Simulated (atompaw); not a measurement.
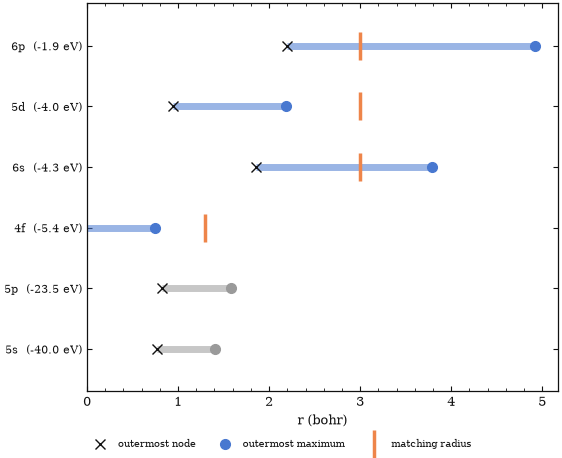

**Figure 1.** Outer shells of the all-electron reference atom: each bar runs from the outermost node (or the nucleus) to the outermost maximum of u(r); the tick is the radius chosen for the pseudo-wave. Shells without a tick have no pseudo-wave of their own. Levels, nodes and maxima are from ld1.x, scalar-relativistic.

- Radii against the shells: 4f: 1.30 bohr, outside the maximum; 6s: 3.00 bohr, between node and maximum; 5d: 3.00 bohr, outside the maximum; 6p: 3.00 bohr, between node and maximum.

# Pseudopotential generation for La

- system: lanthanum (La, Z = 57), core [Xe], reference valence 4f0 5d1 6s1 6p1, valence charge 3.
- method: PAW (atompaw) potential, PBE, scalar-relativistic, made with atompaw 4.2.0.5

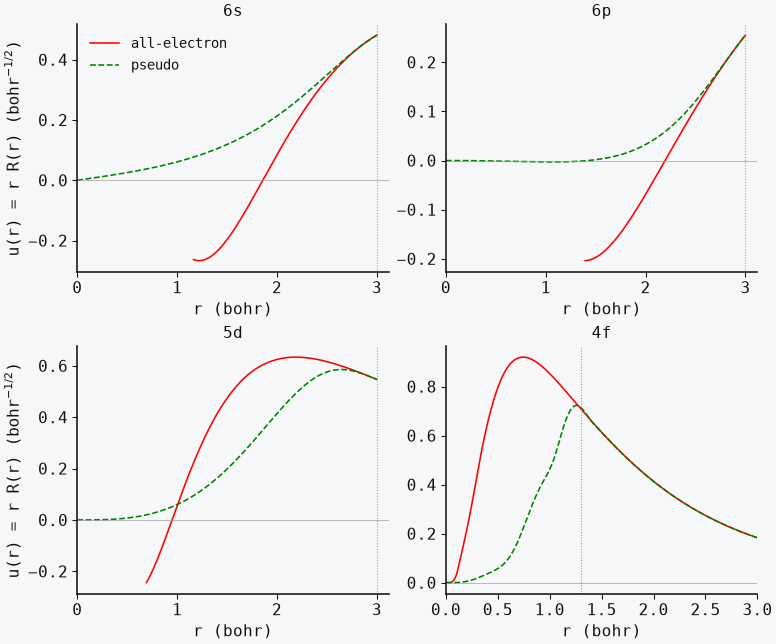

**Figure 2.** All-electron valence functions (solid) with their pseudo partners (dashed). Dotted lines mark the matching radii. The innermost oscillations of some all-electron curves aren't drawn. Pseudo-waves: 6s has no node; 6p has a shallow node near 1.4 bohr; 5d has no node; 4f has no node.

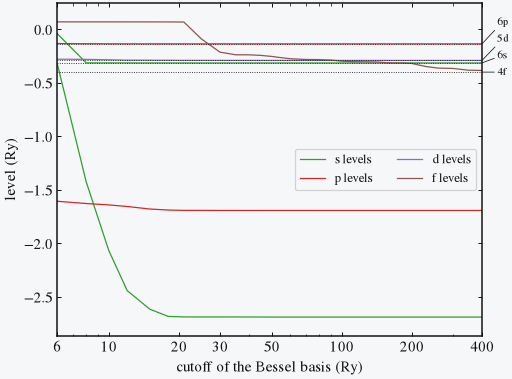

**Figure 3.** The pseudo-atom Hamiltonian at the reference potential is diagonalised in spherical Bessel functions (20 bohr box) up to the cutoff. Curves: the lowest levels of each channel that holds a bound state. Dotted lines: the all-electron valence levels.

- Ghost states: below the valence levels: s at -36.6 eV, p at -23.0 eV. A ghost is a state of the pseudo-atom that lies below a valence level of its channel, or is bound in a channel without one, and matches no all-electron valence level; bound levels above the valence ones can be real empty states. The p ghost lies close to the 5p core level of the all-electron atom (-1.73 Ry), so the potential binds a state that should have stayed in the core. Not every valence level is met: 4f ends 0.016 Ry too high at the highest cutoff, where a miss can come from the basis as well as from the potential. In Ry: s -2.69, p -1.69.
- Onset of the ghost: the lowest s curve lies clearly below the lowest valence level of its channel from about 8 Ry on and ends at -2.69 Ry.
- All-electron valence levels: 6s: -0.31 Ry; 6p: -0.14 Ry; 5d: -0.29 Ry; 4f: -0.40 Ry.

These pictures come from the run below.

## Input file
```
La 57
GGA-PBE scalarrelativistic loggrid 2001 logderivrange -2 5 176
6 6 5 4 0 0
6 0 1
6 1 1
5 2 1
4 3 0
0 0 0
c
c
c
c
c
v
c
c
c
c
v
c
c
v
v
3
3.00 2.85 2.55 2.55
y
4.18
n
y
1.55
n
y
0.5
n
y
0.1
n
custom polynom2 7 10 vanderbiltortho sinc
4 0.5 troulliermartins
3.00
3.00
3.00
3.00
3.00
2.25
1.30
1.30
```

The lines that ask for output files, and the closing END, are left off the end of the input.

Command:
```bash
atompaw < La.input > La.log
```

## The program's output
```
 Completed calculations for La (AE)

 Exchange-correlation type: GGA, Perdew-Burke-Ernzerhof

 Radial integration grid is logarithmic
 r0 =   1.1779470E-04 h =   6.7142977E-03   n =      2001 rmax =   8.0000000E+01

 Scalar relativistic calculation

 AEatom converged in  37 iterations
   nz     =  57.00
   delta  =       9.235576521622E-17

 All Electron Orbital energies:
  n  l      occupancy      energy
  1  0      2.0000000E+00 -2.8483452E+03
  2  0      2.0000000E+00 -4.5349586E+02
  3  0      2.0000000E+00 -9.7062627E+01
  4  0      2.0000000E+00 -1.9666877E+01
  5  0      2.0000000E+00 -2.9424072E+00
  6  0      1.0000000E+00 -3.1473066E-01
  2  1      6.0000000E+00 -4.0644228E+02
  3  1      6.0000000E+00 -8.2039454E+01
  4  1      6.0000000E+00 -1.4782029E+01
  5  1      6.0000000E+00 -1.7265864E+00
  6  1      1.0000000E+00 -1.3641281E-01
  3  2      1.0000000E+01 -6.0462289E+01
  4  2      1.0000000E+01 -7.7149651E+00
  5  2      1.0000000E+00 -2.9108777E-01
  4  3      0.0000000E+00 -4.0035367E-01

 Total energy
   Total                    :   -16986.39603280955271

 ---
 Completed calculations for La (SC)

 Exchange-correlation type: GGA, Perdew-Burke-Ernzerhof

 Radial integration grid is logarithmic
 r0 =   1.1779470E-04 h =   6.7142977E-03   n =      2001 rmax =   8.0000000E+01

 Scalar relativistic calculation

 SCatom converged in   4 iterations
   nz     =  57.00
   delta  =       5.640563009580E-16

 Valence Electron Orbital energies:
  n  l      occupancy      energy
   6  0      1.0000000E+00 -3.1473066E-01
   6  1      1.0000000E+00 -1.3641281E-01
   5  2      1.0000000E+00 -2.9108777E-01
   4  3      0.0000000E+00 -4.0035367E-01

 Total energy
   Total                    :   -16986.39603280913434
   Valence                  :     -407.12082866871384

 PAW parameters:
       lmax =            3
         rc =    3.0002549468383508
        irc =         1512
   rc_shape =    2.8624997857512158
    rc_vloc =    2.5537101367227932
    rc_core =    2.5537101367227932
   Vloc: Norm-conserving Troullier-Martins with l= 4;e=   5.0000E-01
   Projector type: improved polynomial pseudization + Vanderbilt ortho.
   Sinc^2 compensation charge shape zeroed at   2.8625E+00

 Number of basis functions     8
 No.   n  nodes  l      Energy         Cp coeff         Occ
  1    6    5    0   -0.3147307E+00  0.1188080E+02  0.1000000E+01
  2  999    6    0    0.4180000E+01  0.6418468E-01  0.0000000E+00
  3    6    4    1   -0.1364128E+00  0.1083665E+03  0.1000000E+01
  4  999    5    1    0.1550000E+01  0.1502091E+01  0.0000000E+00
  5    5    2    2   -0.2910878E+00 -0.6815082E+01  0.1000000E+01
  6  999    3    2    0.5000000E+00  0.1618485E-02  0.0000000E+00
  7    4    0    3   -0.4003537E+00  0.1599292E+03  0.0000000E+00
  8  999    1    3    0.1000000E+00  0.1799939E+03  0.0000000E+00

 Eigenvalues of overlap operator (in the basis of projectors):
    1        8.05262620E-04
    2        6.29867991E-02
    3        9.40128574E-01
    4        1.09354988E+01
    5        3.60629863E+01
    6        8.29351382E+01
    7        3.90693692E+03
    8        8.73589107E+03

 Orbital leakage outside PAW augmentation regions
   orb  is_core?  %out_of_sphere
   1 0    T           0.00
   2 0    T           0.00
   3 0    T          -0.00
   4 0    T           0.00
   5 0    T           1.13
   6 0    F          83.91
   2 1    T           0.00
   3 1    T          -0.00
   4 1    T           0.00
   5 1    T           4.41
   6 1    F          94.79
   3 2    T           0.00
   4 2    T           0.00
   5 2    F          39.02
   4 3    F           2.23

 Summary of PAW energies
   Total valence energy     :   -407.12083199811951
   Smooth energy            :      0.56917341160500
   One center               :   -407.69000540972451
   Smooth kinetic           :      1.17069845711765
   Vloc energy              :     -0.08477277375199
   Smooth exch-corr         :     -5.77879835968071
   One-center xc            :   -400.32343494002458
```

## Key numbers

- outcome: generated, with a ghost state
- cutoffs needed: 10 Ry and 25 Ry (the cutoffs, on a coarse ladder, from which the occupation-weighted sum of valence levels, in a spherical-Bessel basis at the reference potential, stays within 10 and 1 mRy of its value at 400 Ry); ghost states and empty shells don't enter this sum
- ghost test: ghost states below the valence levels: s at -36.6 eV, p at -23.0 eV (spherical-Bessel basis up to 400 Ry, 20 bohr box)
- lowest eigenvalue of the overlap operator S in a Bessel basis (separate test): 0.066 (d channel)
- overlap eigenvalues printed by atompaw (projector basis): 0.000805, 0.063, 0.94, 10.9, 36.1, 82.9, 3.91e+03, 8.74e+03
- share of each valence orbital outside the PAW sphere: 6s 84 %, 6p 95 %, 5d 39 %, 4f 2 %
- range over which the phases arctan(r u′/u) at the test radius agree within 0.05 rad (a looser test near the poles than one of phase shifts): s: up to about 4.9 Ry; d: up to about 1.3 Ry; f: up to about 4.8 Ry; p: not judged, the stored energies step over a narrow level
- valence energy, all-electron and PAW: −407.1208 and −407.1208 Ry
- hardware: 1 CPU thread, shared host
- wall time: 14 s

## Remarks

The potential has a bound ghost state, so it can't be used as it stands.
